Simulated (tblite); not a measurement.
# Relaxed scan, with input and output: C5H15N2 (charge +1)

System: C5H15N2, charge +1.
Method: GFN2-xTB relaxed scan under a harmonic restraint, gas phase (tblite 0.8.0).

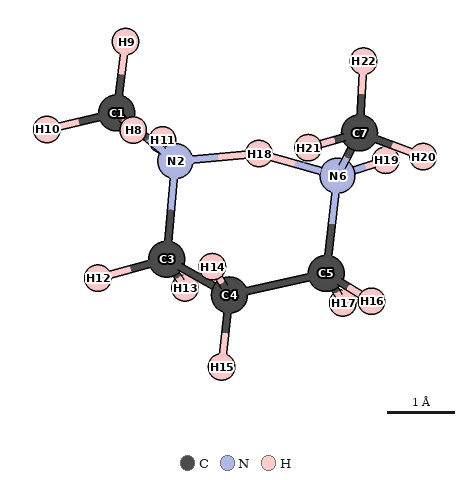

*The input geometry (ball-and-stick view, seen at a tilt; atoms are numbered from 1 in the order of the input).*

## Key numbers

```tsv
quantity	value
outcome	converged
hardware	1 CPU thread, shared host
wall time	0.83 s
peak memory	0.19 GiB
```

## Input
```
{"job": {"xc": "GFN2-xTB", "basis": "xTB", "coordinate": [["d", [17, 5], 1], ["d", [17, 1], -1]], "kind": "drive"}, "charge": 1, "multiplicity": 1}
C      1.887649    -1.143492     0.575974
N      1.243501    -0.477075    -0.560142
C      1.262897     0.999829    -0.471888
C      0.042227     1.483695     0.311106
C     -1.246495     1.073466    -0.399651
N     -1.301161    -0.400931    -0.507928
C     -1.919281    -1.056563     0.647975
H      1.364697    -0.898344     1.497434
H      1.855306    -2.221171     0.434961
H      2.929628    -0.834460     0.675581
H      1.696230    -0.785815    -1.418450
H      2.184944     1.344951     0.003592
H      1.227536     1.410333    -1.483176
H      0.058713     1.077876     1.322496
H      0.074987     2.568351     0.395858
H     -2.120589     1.452529     0.135524
H     -1.257131     1.498727    -1.404652
H     -0.037205    -0.663966    -0.600293
H     -1.807486    -0.676141    -1.347111
H     -2.961083    -0.756939     0.766473
H     -1.382480    -0.787399     1.553855
H     -1.880260    -2.135932     0.520578
```

The first line tells a small driver script what to run in tblite; the rest is the geometry in Å.

Launched with:
```bash
OMP_NUM_THREADS=1 python <driver script> task.json out
```

## What the program printed
```
point  coordinate     E/eV
  0      0.156     -647.35157
  1      0.308     -647.34691
  2      0.456     -647.32290
  3      0.603     -647.27273
  4      0.753     -647.19851
  5      0.908     -647.11314
  6      1.063     -647.02158
  7      1.225     -646.93985
```

Hardware: one thread of Arm Neoverse V2. The machine was shared with other jobs.
